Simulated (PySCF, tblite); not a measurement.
# C₅H₁₁AlGe: geometry, infrared bands and NMR shifts

Wanted: the infrared bands and NMR shifts of C₅H₁₁AlGe (`CCC#[C][AlH][CH2][GeH3]`), by calculation.

Computed with tblite 0.8.0 and PySCF 2.14.0, with density-fitted response routines of our own, on a single molecule in the gas phase. Atoms count from 0, in the outputs and in this text.

### 1 Starting geometry

18 atoms, charge 0, multiplicity 1; geometry from: force field or distance geometry start.

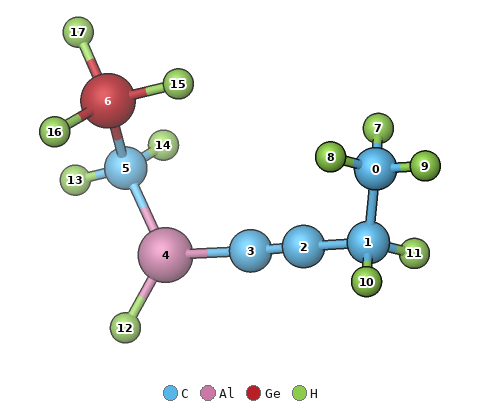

As it starts; carbon blue, aluminium pink, germanium red, hydrogen green, atoms numbered.

### 2 Relaxing the molecule with GFN2-xTB

What the job is given:

```
{"job": {"kind": "relax", "xc": "GFN2-xTB", "basis": "xTB"}, "charge": 0, "multiplicity": 1}
C     -2.999100     0.744400     0.792500
C     -2.926000    -0.008300    -0.533900
C     -1.514100    -0.311900    -0.851500
C     -0.374100    -0.541600    -1.131400
Al     1.481500    -0.928100    -1.527600
C      2.804200    -1.042900    -0.059100
Ge     2.795500     0.625000     0.945000
H     -2.571400     0.145000     1.623300
H     -2.453100     1.707300     0.722200
H     -4.075600     0.961400     1.032500
H     -3.368400     0.596900    -1.339300
H     -3.488200    -0.969400    -0.440900
H      1.951500    -1.069800    -3.042500
H      3.825500    -1.215000    -0.479300
H      2.535500    -1.872800     0.618500
H      1.371500     0.865100     1.532900
H      3.182800     1.797600     0.014800
H      3.813300     0.523300     2.112100
```

On the command line:

```bash
> OMP_NUM_THREADS=1 python probes_run.py task.json out
```

One launch serves the whole session: the jobs run in the order shown.

What it wrote:

```text
step      E/eV     max force
  0    -522.63359    2.985
  1    -522.60776    4.971
  2    -522.75939    0.721
  3    -522.78528    0.439
  4    -522.80670    0.550
  5    -522.81638    0.292
  6    -522.82302    0.168
  7    -522.82647    0.176
  8    -522.82852    0.137
  9    -522.83043    0.105
 10    -522.83215    0.104
 11    -522.83336    0.076
 12    -522.83403    0.062
 13    -522.83444    0.049
 14    -522.83477    0.052
 15    -522.83502    0.041
 16    -522.83522    0.029
 17    -522.83537    0.031
 18    -522.83550    0.039
 19    -522.83567    0.054
 20    -522.83593    0.078
 21    -522.83626    0.081
 22    -522.83658    0.057
 23    -522.83678    0.035
 24    -522.83691    0.037
 25    -522.83704    0.045
 26    -522.83720    0.042
 27    -522.83735    0.032
 28    -522.83747    0.030
 29    -522.83758    0.038
 30    -522.83770    0.045
 31    -522.83782    0.042
 32    -522.83792    0.030
 33    -522.83798    0.021
 34    -522.83803    0.020
 35    -522.83808    0.023
 36    -522.83813    0.022
 37    -522.83817    0.017
 38    -522.83821    0.017
 39    -522.83824    0.019
 40    -522.83827    0.021
 41    -522.83830    0.017
 42    -522.83833    0.012
 43    -522.83835    0.013
 44    -522.83838    0.016
 45    -522.83841    0.019
 46    -522.83845    0.019
 47    -522.83849    0.018
 48    -522.83854    0.017
 49    -522.83860    0.022
 50    -522.83865    0.025
 51    -522.83870    0.017
 52    -522.83872    0.008
```

Along the way: (not every step is listed) (the energy doesn't fall at every step)

```csv
step,energy from step 0 (eV),largest force (eV/Å)
0,0.0000,2.9848
1,0.0258,4.9713
2,-0.1258,0.7208
3,-0.1517,0.4390
4,-0.1731,0.5501
5,-0.1828,0.2921
6,-0.1894,0.1676
7,-0.1929,0.1764
8,-0.1949,0.1370
11,-0.1998,0.0763
14,-0.2012,0.0518
17,-0.2018,0.0312
20,-0.2023,0.0776
23,-0.2032,0.0347
26,-0.2036,0.0424
29,-0.2040,0.0380
32,-0.2043,0.0296
35,-0.2045,0.0228
38,-0.2046,0.0167
41,-0.2047,0.0166
44,-0.2048,0.0156
47,-0.2049,0.0181
48,-0.2049,0.0175
49,-0.2050,0.0225
50,-0.2051,0.0245
51,-0.2051,0.0175
52,-0.2051,0.0084
```

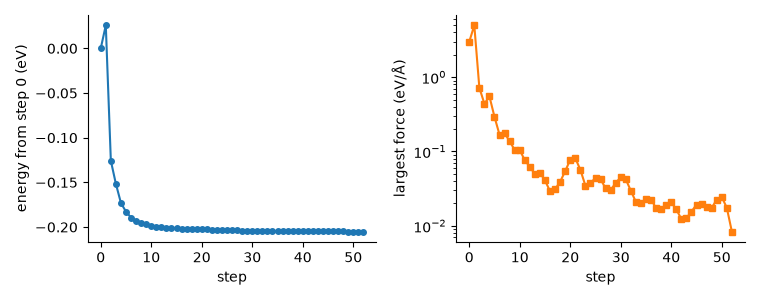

Energy and largest force along the relaxation.

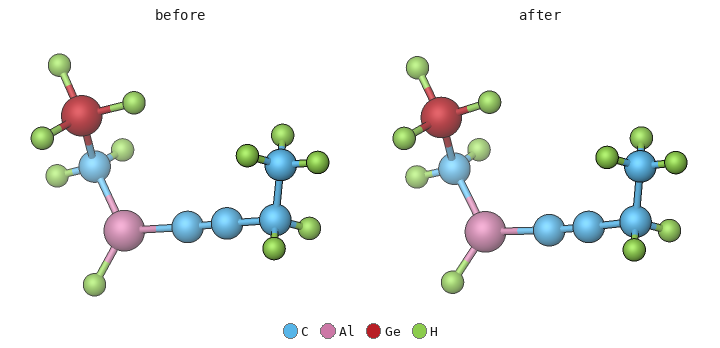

Before and after, at one scale.

Distances of close pairs at the start and the end, largest changes first:

```csv
bond,before (Å),after (Å),change (Å)
Ge6–H15,1.559,1.497,-0.063
Ge6–H16,1.546,1.500,-0.046
Al4–H12,1.592,1.547,-0.046
Ge6–H17,1.552,1.507,-0.045
C0–H9,1.124,1.088,-0.036
C1–C2,1.479,1.450,-0.028
C5–Ge6,1.947,1.972,+0.026
C1–H11,1.117,1.095,-0.022
```

The final coordinates are the input of the step that follows.

### 3 Vibrational analysis with GFN2-xTB

What the job is given:

```
{"job": {"kind": "ir", "xc": "GFN2-xTB", "basis": "xTB"}, "charge": 0, "multiplicity": 1}
C     -3.006256     0.749715     0.788522
C     -2.950884    -0.009087    -0.539500
C     -1.581892    -0.331177    -0.893612
C     -0.423889    -0.591208    -1.162485
Al     1.444555    -0.947121    -1.512398
C      2.813054    -1.097039    -0.071902
Ge     2.802603     0.595738     0.940313
H     -2.565345     0.153249     1.584432
H     -2.451927     1.683025     0.714961
H     -4.037417     0.975534     1.052050
H     -3.390437     0.600178    -1.335742
H     -3.527320    -0.936868    -0.463597
H      1.971817    -0.963939    -2.966211
H      3.828662    -1.236940    -0.470397
H      2.644639    -1.911779     0.644826
H      1.473444     0.903911     1.555317
H      3.140233     1.762754     0.061172
H      3.807601     0.607373     2.062596
```

What it wrote:

```text
mode    cm-1     km/mol
  1      15.7      0.14
  2      16.9      0.41
  3      46.0      2.09
  4      57.9      0.94
  5      91.9      0.52
  6      94.3      1.20
  7     162.8      3.19
  8     197.1      0.09
  9     215.3      5.63
 10     333.6      0.16
 11     373.0     22.20
 12     420.2      9.89
 13     443.2     31.47
 14     469.8     49.11
 15     499.9     55.13
 16     521.0     37.28
 17     582.4    148.34
 18     641.5    106.69
 19     677.6    646.22
 20     798.3    385.10
 21     809.5      7.75
 22     857.0    113.92
 23     864.5    160.59
 24     916.2      7.84
 25     944.8      5.41
 26     981.9     83.65
 27    1066.4      0.09
 28    1075.7      4.81
 29    1092.5      7.44
 30    1223.9      0.43
 31    1307.8      2.54
 32    1379.1      1.28
 33    1409.6      0.67
 34    1447.8      0.91
 35    1495.1      3.24
 36    1502.3      3.13
 37    1774.2    394.48
 38    1928.6    241.99
 39    2016.6    475.03
 40    2050.8    499.07
 41    2229.0    222.22
 42    2850.3     42.76
 43    2870.7     19.05
 44    2935.0     26.42
 45    2950.3     35.72
 46    3031.8     54.16
 47    3035.4     37.91
 48    3040.9     19.93
```

The strongest bands and the atoms that carry them (share of the mass-weighted mode):

```csv
cm⁻¹,km/mol,atoms
678,646.2,"Al4 32 %, H12 25 %, C5 19 %"
798,385.1,"H17 31 %, H16 30 %, H15 28 %"
864,160.6,"H15 40 %, H16 39 %, H17 17 %"
1774,394.5,H12 96 %
1929,242.0,"H17 67 %, H16 19 %, H15 13 %"
2017,475.0,"H16 53 %, H17 30 %, H15 15 %"
2051,499.1,"H15 71 %, H16 27 %"
2229,222.2,"C2 55 %, C3 44 %"
```

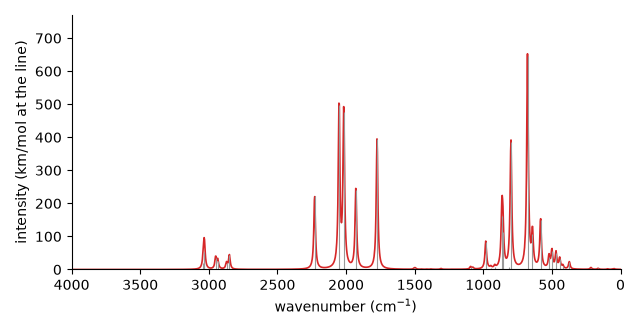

The infrared spectrum from these modes, unscaled. Lines are broadened to a width of 14 cm⁻¹ (Lorentzian).

### 4 NMR shieldings: PBE0/pcSseg-1

Same as in step 3 but for these lines:

```diff
@@ -1,2 +1,2 @@
-{"job": {"kind": "ir", "xc": "GFN2-xTB", "basis": "xTB"}, "charge": 0, "multiplicity": 1}
+{"job": {"kind": "nmr", "xc": "PBE0", "basis": "pcSseg-1"}, "charge": 0, "multiplicity": 1}
 C     -3.006256     0.749715     0.788522
```

Method: GIAO PBE0/pcSseg-1 NMR shielding, non-relativistic, gas phase.

What it wrote:

```text
coarse grid: 66864 points
cycle   1  E = -2515.5443031975  dE = -2.764e-01  |g| = 9.751e-01  |ddm| = 4.021e+00
cycle   2  E = -2515.4999506239  dE =  4.435e-02  |g| = 1.014e+00  |ddm| = 1.441e+00
cycle   3  E = -2515.6450846411  dE = -1.451e-01  |g| = 1.746e-01  |ddm| = 8.212e-01
cycle   4  E = -2515.6500825846  dE = -4.998e-03  |g| = 1.095e-01  |ddm| = 1.976e-01
cycle   5  E = -2515.6529413428  dE = -2.859e-03  |g| = 1.864e-02  |ddm| = 8.165e-02
cycle   6  E = -2515.6530323829  dE = -9.104e-05  |g| = 4.119e-03  |ddm| = 2.116e-02
cycle   7  E = -2515.6530366960  dE = -4.313e-06  |g| = 8.590e-04  |ddm| = 4.901e-03
final grid: 140064 points
cycle   8  E = -2515.6530021674  dE = -1.369e-08  |g| = 9.745e-04  |ddm| = 2.951e-03
cycle   9  E = -2515.6530020064  dE =  1.610e-07  |g| = 1.319e-03  |ddm| = 1.994e-03
cycle  10  E = -2515.6530023450  dE = -3.386e-07  |g| = 3.038e-04  |ddm| = 1.134e-03
cycle  11  E = -2515.6530023669  dE = -2.182e-08  |g| = 5.252e-05  |ddm| = 2.358e-04
cycle  12  E = -2515.6530023676  dE = -6.917e-10  |g| = 8.759e-06  |ddm| = 5.615e-05
converged SCF energy = -2515.6530023676

GIAO shielding tensors (ppm)
atom      isotropic    diamagn.    paramagn.     s11        s22        s33       span
  0 C      169.739     248.282     -78.543    156.943    166.086    186.187     29.244
  1 C      169.504     251.999     -82.495    159.000    167.983    181.531     22.531
  2 C       60.149     272.294    -212.144    -46.601    -35.893    262.943    309.544
  3 C       90.985     253.865    -162.881      3.618     12.160    257.177    253.559
  4 Al     327.463     799.000    -471.537    244.413    352.034    385.942    141.529
  5 C      194.333     255.497     -61.164    184.434    197.044    201.521     17.087
  6 Ge    1580.170    2758.202   -1178.032   1490.492   1549.496   1700.521    210.028
  7 H       30.346      31.523      -1.178     26.856     28.912     35.270      8.414
  8 H       30.338      31.417      -1.079     26.878     28.836     35.299      8.420
  9 H       30.598      27.583       3.014     26.056     27.654     38.082     12.026
 10 H       29.243      28.414       0.829     24.092     28.162     35.475     11.383
 11 H       29.272      28.543       0.728     24.186     28.162     35.467     11.281
 12 H       26.666      29.754      -3.088     23.085     24.662     32.250      9.166
 13 H       31.420      28.856       2.564     25.871     28.390     40.001     14.130
 14 H       31.671      32.056      -0.386     26.648     28.243     40.122     13.475
 15 H       28.031      31.847      -3.816     20.729     23.849     39.515     18.786
 16 H       28.245      30.702      -2.456     22.029     23.069     39.638     17.609
 17 H       27.837      29.368      -1.531     21.099     22.218     40.195     19.096
```

Wall time 65 s (1 thread of Arm Neoverse N1, shared host); peak memory 0.87 GiB.

The references, computed at this level on geometries of the same kind, shield at (ppm): ¹H TMS 31.72, ¹³C TMS 186.9, ⁷³Ge GeMe4 1331, ²⁷Al AlH4- 490.0. Their shielding less the atom's gives the shift. The references are single molecules in the gas phase. Shifts against hydride references such as AlH4− lie on their own scale. Atoms listed in one row are averaged.

```csv
atoms,environment,σ (ppm),δ (ppm)
C2,alkyne carbon,60.1,126.8
C3,alkyne carbon,91.0,95.9
C1,propargylic sp3 CH2,169.5,17.4
C0,methyl carbon,169.7,17.2
C5,sp3 CH2 bonded to Al and Ge,194.3,-7.4
H12,hydrogen on an aluminium bonded to 2 C,26.67,5.05
"H15, H16, H17",hydrogen on a germanium bonded to C,28.04,3.68
"H10, H11",hydrogen on a propargylic sp3 CH2,29.26,2.46
"H7, H8, H9",hydrogen on a methyl carbon,30.43,1.29
"H13, H14",hydrogen on an sp3 CH2 bonded to Al and Ge,31.55,0.17
Al4,"aluminium bonded to 2 C, H",327.5,162.5
Ge6,"germanium bonded to C, 3 H",1580,-249
```

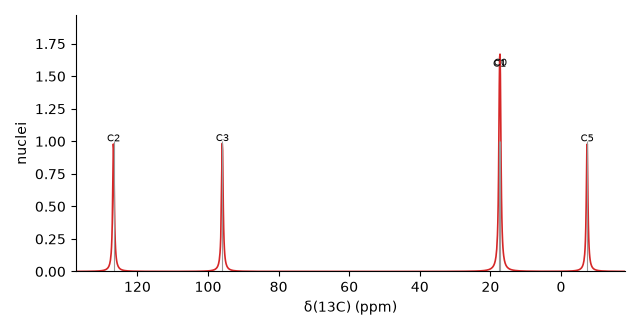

¹³C lines at the computed shifts, without couplings. Lines are broadened to a width of 0.54 ppm (Lorentzian).

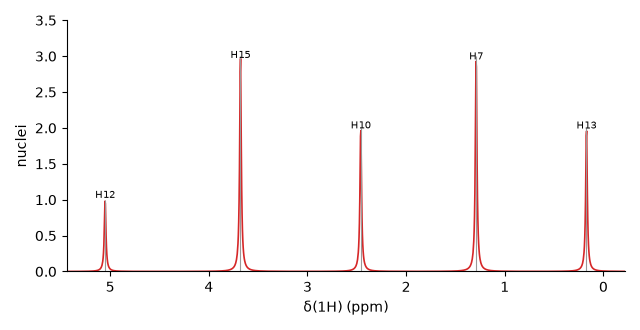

¹H lines at the computed shifts, without couplings. Lines are broadened to a width of 0.02 ppm (Lorentzian).

Charges from the same density, by scheme (e):

```csv
atoms,Mulliken,IAO,Hirshfeld,ESP fit
C0,-0.28,-0.41,-0.11,-0.19
C1,-0.21,-0.27,-0.05,0.17
C2,0.13,0.01,-0.02,0.02
C3,-0.54,-0.43,-0.26,-0.62
Al4,0.82,0.88,0.53,1.05
C5,-0.84,-0.85,-0.29,-0.82
Ge6,0.17,0.47,0.29,0.55
```

ESP fit charges:

C0 -0.19; C1 0.17; C2 0.02; C3 -0.62; Al4 1.05; C5 -0.82; Ge6 0.55; H7 0.07; H8 0.07; H9 0.03; H10 0.02; H11 0.03; H12 -0.33; H13 0.16; H14 0.19; H15 -0.14; H16 -0.14; H17 -0.13

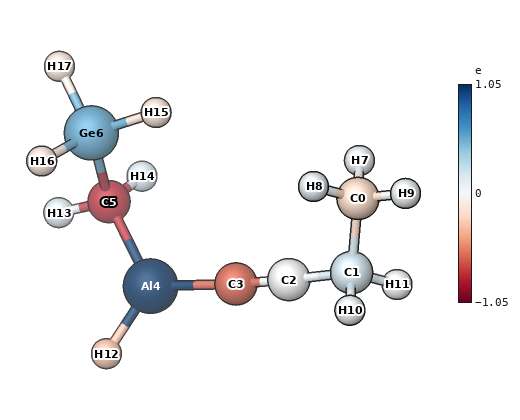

ESP fit charges, as colours on the atoms.

Mayer bond orders: C0–C1 1.05, C1–C2 1.09, C2–C3 2.31, C3–Al4 1.05, Al4–C5 0.83, C5–Ge6 0.98.

### 5 What came out

```
                                                              quantity                              value
                             strongest single infrared mode (GFN2-xTB)               678 cm⁻¹, 646 km/mol
                                          zero-point energy (GFN2-xTB)                      79.7 kcal/mol
                                ¹³C shifts against TMS (PBE0/pcSseg-1)  126.8, 95.9, 17.4, 17.2, -7.4 ppm
¹H shifts against TMS (PBE0/pcSseg-1, means over atoms taken as alike)   5.05, 3.68, 2.46, 1.29, 0.17 ppm
                             ²⁷Al shifts against AlH4- (PBE0/pcSseg-1)                          162.5 ppm
                             ⁷³Ge shifts against GeMe4 (PBE0/pcSseg-1)                           -249 ppm
```

**Reading.** Over 52 steps the energy fell by 0.205 eV; of the close pairs, Ge6–H15 changed most, 1.559 to 1.497 Å. All 48 modes are real, so the xTB geometry is a minimum. The strongest single mode, at 678 cm⁻¹, is spread over several atoms, Al4, H12, C5 among them. Unscaled tight-binding wavenumbers are off by several per cent, some by more. Its intensities can rank the bands wrongly. At PBE0/pcSseg-1: The widest tensor belongs to C2: span 310 ppm, with a paramagnetic part of -212 ppm. Spin-orbit coupling is left out, which matters for shieldings and couplings at and beside the heavy atoms.
